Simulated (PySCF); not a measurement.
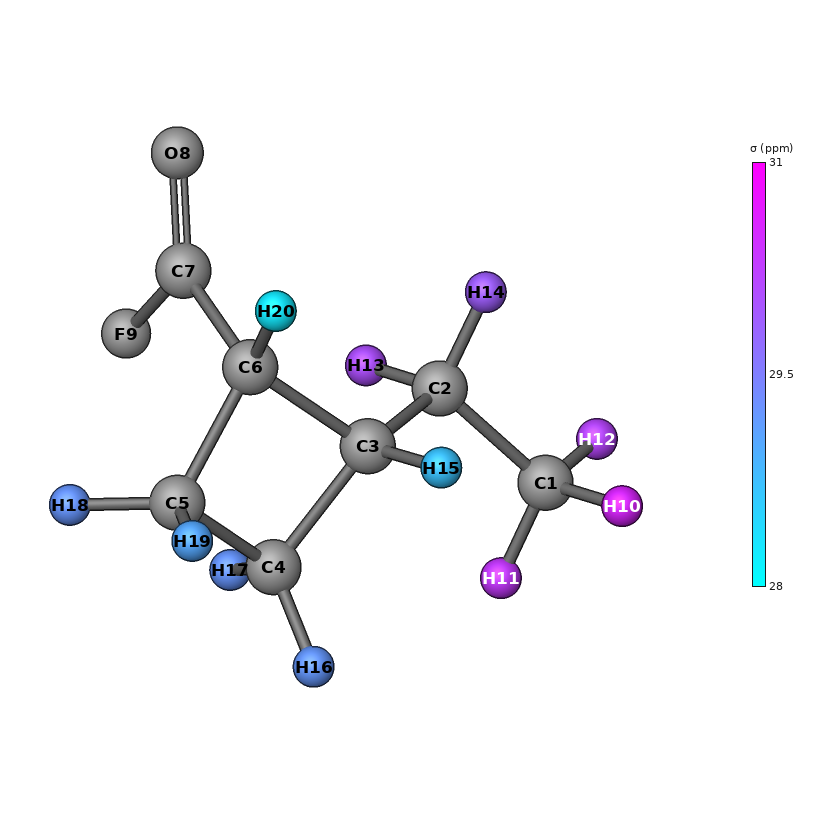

Atoms are coloured by their isotropic NMR shieldings (H only, the others grey). Computed geometry: PBE0-D3(BJ)/def2-SVP optimisation. No frequency run is at hand to confirm it as a minimum. Properties computed with GIAO PBE0/pcSseg-1 NMR shielding, non-relativistic, IEF-PCM dichloromethane (PySCF 2.14.0).

List the isotropic NMR shieldings of the H atoms.

```tsv
atom	σ (ppm)
H10	30.56
H11	30.33
H12	30.17
H13	30.06
H14	29.88
H15	28.69
H16	29.20
H17	29.23
H18	29.23
H19	29.01
H20	28.25
```

Cost: the PBE0/pcSseg-1 NMR shielding run behind this (20 atoms in its input) needed 37 s (wall time) on one thread of Arm Neoverse V2, with a peak memory of 1.2 GiB. The host was shared with other jobs, which can slow a run.
